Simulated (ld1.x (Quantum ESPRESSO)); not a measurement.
**Pseudopotential generation for Si**

Silicon (Si, Z = 14), core [Ne], reference valence 3s2 3p2, valence charge 4. Level asked for: PAW potential, PBE, non-relativistic, made with ld1.x (Quantum ESPRESSO) 7.5.

**What the run reported**

- outcome: ended with an error
- hardware: 1 CPU thread, shared host
- wall time: 0.82 s

**What went wrong**

The generator stopped with the message “new_paw_hamiltonian: negative rho”. In words: the spherical valence density built from the smooth waves and the augmentation charge turned negative at some radius.

**Input**
```
 &input
   title='Si', zed=14., rel=0, dft='PBE', iswitch=3,
   config='[Ne] 3s2 3p2',
   nld=2, rlderiv=2.05, eminld=-3.0, emaxld=5.0, deld=0.02
 /
 &inputp
   pseudotype=3, lpaw=.true., tm=.true., lloc=-1, rcloc=1.55,
   nlcc=.true., new_core_ps=.true., rcore=1.05,
   which_augfun='PSQ', rmatch_augfun_nc=.true.,
   file_pseudopw='Si.UPF', file_wfcaegen='ae.wfc', file_wfcncgen='nc.wfc', file_beta='beta', file_chi='chi', file_wfcusgen='us.wfc'
 /
4
3S  1  0   2.00   0.00  1.05  1.40  0.0
3S  1  0   0.00  -0.40  1.05  1.40  0.0
3P  2  1   2.00   0.00  1.75  1.90  0.0
3P  2  1   0.00   0.10  1.75  1.90  0.0
 &test
   configts(1)='3s2 3p2'
 /
```

Launched with:
```bash
ld1.x < Si.in > Si.out
```

**Output**
```
     Program LD1 v.7.5
     --------------------------- All-electron run ----------------------------

     Si

     atomic number is 14.00
     dft =PBE   lsd =0 sic =0 latt =0  beta=0.20 tr2=1.0E-14
     Exchange-correlation= PBE
                           (   1   4   3   4   0   0   0)
     mesh =1141 r(mesh) = 100.57892 a.u. xmin = -7.00 dx = 0.01250
     1 Ry =  13.60569312 eV

     n l     nl                  e(Ry)          e(Ha)          e(eV)
     1 0     1S 1( 2.00)      -130.9151       -65.4575     -1781.1903
     2 0     2S 1( 2.00)       -10.2048        -5.1024      -138.8437
     2 1     2P 1( 6.00)        -7.0258        -3.5129       -95.5910
     3 0     3S 1( 2.00)        -0.7915        -0.3957       -10.7683
     3 1     3P 1( 2.00)        -0.3006        -0.1503        -4.0904

     final scf error:  7.3E-15 reached in  24 iterations

     Etot =    -578.406931 Ry,    -289.203465 Ha,   -7869.627199 eV

     Ekin =     577.541050 Ry,     288.770525 Ha,    7857.846296 eV
     Encl =   -1378.562881 Ry,    -689.281440 Ha,  -18756.303505 eV
     Eh   =     263.805658 Ry,     131.902829 Ha,    3589.258833 eV
     Exc  =     -41.190759 Ry,     -20.595379 Ha,    -560.428823 eV

     normalization and overlap integrals

     s(1S/1S) =  1.000000  <r> =   0.1116  <r2> =    0.0168  r(max) =   0.0732
     s(2S/2S) =  1.000000  <r> =   0.5699  <r2> =    0.3881  r(max) =   0.4543
     s(2P/2P) =  1.000000  <r> =   0.5381  <r2> =    0.3654  r(max) =   0.3861
     s(3S/3S) =  1.000000  <r> =   2.1685  <r2> =    5.4800  r(max) =   1.7967
     s(3P/3P) =  1.000000  <r> =   2.7942  <r2> =    9.4097  r(max) =   2.1672

     ------------------------ End of All-electron run ------------------------

     --------------------- Generating PAW atomic setup --------------------

      Generating local potential from pseudized AE potential:
      Matching radius rcloc =   1.5500

      Local pseudo, rcloc= 1.546 Estimated cut-off energy=     9.90 Ry

      Computing core charge for nlcc:

       r > 1.06 : true rho core
      Core charge pseudized with two Bessel functions
      Integrated core pseudo-charge :   4.78
      Wfc-us  3S rcutus= 1.399  Estimated cut-off energy=    61.10 Ry
      Wfc-us  3S rcutus= 1.399  Estimated cut-off energy=    21.20 Ry
      Wfc-us  3P rcutus= 1.889  Estimated cut-off energy=    20.54 Ry
      Wfc-us  3P rcutus= 1.889  Estimated cut-off energy=    21.16 Ry

     Required augmentation: PSQ   radius:    1.900000

     Q pseudized with Bessel functions
     Expected ecutrho=     244.5905 due to l1=  0   l2=  1

     Estimated PAW energy =  -46.213317 Ryd

     The PAW screened D coefficients
    -3.55512    -0.98336     0.00000     0.00000
    -0.98336     0.49554     0.00000     0.00000
     0.00000     0.00000     0.21256     0.22503
     0.00000     0.00000     0.22503     0.23835

     The PAW descreened D coefficients (US)
    -7.12927    -0.23627     0.00000     0.00000
    -0.23627     0.81684     0.00000     0.00000
     0.00000     0.00000     0.22138     0.22728
     0.00000     0.00000     0.22728     0.23349

     ------------------- End of pseudopotential generation -------------------

     --------------------------- All-electron run ----------------------------

     Si

     atomic number is 14.00
     dft = SLA  PW   PBX  PBC   lsd =0 sic =0 latt =0  beta=0.20 tr2=1.0E-14
     Exchange-correlation=  SLA  PW   PBX  PBC
                           (   1   4   3   4   0   0   0)
     mesh =1141 r(mesh) = 100.57892 a.u. xmin = -7.00 dx = 0.01250
     1 Ry =  13.60569312 eV

     n l     nl                  e(Ry)          e(Ha)          e(eV)
     1 0     1S 1( 2.00)      -130.9151       -65.4575     -1781.1903
     2 0     2S 1( 2.00)       -10.2048        -5.1024      -138.8437
     2 1     2P 1( 6.00)        -7.0258        -3.5129       -95.5910
     3 0     3S 1( 2.00)        -0.7915        -0.3957       -10.7683
     3 1     3P 1( 2.00)        -0.3006        -0.1503        -4.0904

     final scf error:  7.3E-15 reached in  24 iterations

     Etot =    -578.406931 Ry,    -289.203465 Ha,   -7869.627199 eV

     Ekin =     577.541050 Ry,     288.770525 Ha,    7857.846296 eV
     Encl =   -1378.562881 Ry,    -689.281440 Ha,  -18756.303505 eV
     Eh   =     263.805658 Ry,     131.902829 Ha,    3589.258833 eV
     Exc  =     -41.190759 Ry,     -20.595379 Ha,    -560.428823 eV

     normalization and overlap integrals

     s(1S/1S) =  1.000000  <r> =   0.1116  <r2> =    0.0168  r(max) =   0.0732
     s(2S/2S) =  1.000000  <r> =   0.5699  <r2> =    0.3881  r(max) =   0.4543
     s(2P/2P) =  1.000000  <r> =   0.5381  <r2> =    0.3654  r(max) =   0.3861
     s(3S/3S) =  1.000000  <r> =   2.1685  <r2> =    5.4800  r(max) =   1.7967
     s(3P/3P) =  1.000000  <r> =   2.7942  <r2> =    9.4097  r(max) =   2.1672

     ------------------------ End of All-electron run ------------------------

     Computing logarithmic derivative in   2.04871

       Warning: n=1, l=0 expected 0 nodes, found 1
       Setting wfc to zero for this iteration
       (This warning will only be printed once per wavefunction)

       Zero norm: self consistency problem; state:  1 (l=  0, j=0.0)
       Zero norm: self consistency problem; state:  1 (l=  0, j=0.0)

       Warning: n=2, l=1 expected 0 nodes, found 1
       Setting wfc to zero for this iteration
       (This warning will only be printed once per wavefunction)

       Zero norm: self consistency problem; state:  2 (l=  1, j=0.0)
       Zero norm: self consistency problem; state:  1 (l=  0, j=0.0)
       Zero norm: self consistency problem; state:  1 (l=  0, j=0.0)
       Zero norm: self consistency problem; state:  1 (l=  0, j=0.0)
       Zero norm: self consistency problem; state:  1 (l=  0, j=0.0)
       Zero norm: self consistency problem; state:  2 (l=  1, j=0.0)
       Zero norm: self consistency problem; state:  1 (l=  0, j=0.0)
       Zero norm: self consistency problem; state:  2 (l=  1, j=0.0)
       Zero norm: self consistency problem; state:  1 (l=  0, j=0.0)

 %%%%%%%%%%%%%%%%%%%%%%%%%%%%%%%%%%%%%%%%%%%%%%%%%%%%%%%%%%%%%%%%%%%%%%%%%%%%%%
     Error in routine new_paw_hamiltonian (1):
     negative rho
 %%%%%%%%%%%%%%%%%%%%%%%%%%%%%%%%%%%%%%%%%%%%%%%%%%%%%%%%%%%%%%%%%%%%%%%%%%%%%%

     stopping ...
```

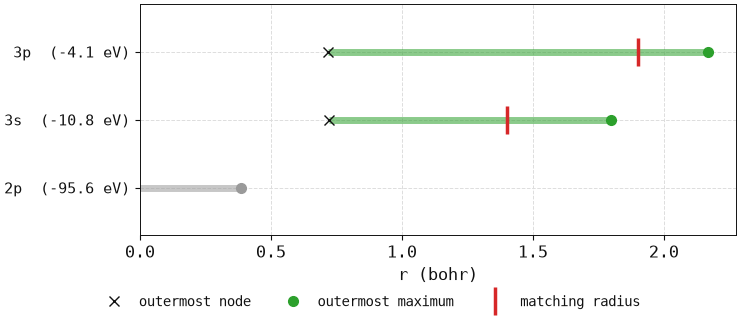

Outer shells of the all-electron reference atom: each bar runs from the outermost node (or the nucleus) to the outermost maximum of u(r); the tick is the radius chosen for the pseudo-wave. Shells without a tick have no pseudo-wave of their own. Levels, nodes and maxima are from ld1.x, non-relativistic.

- Radii against the shells: 3s: 1.40 bohr, between node and maximum; 3p: 1.90 bohr, between node and maximum.
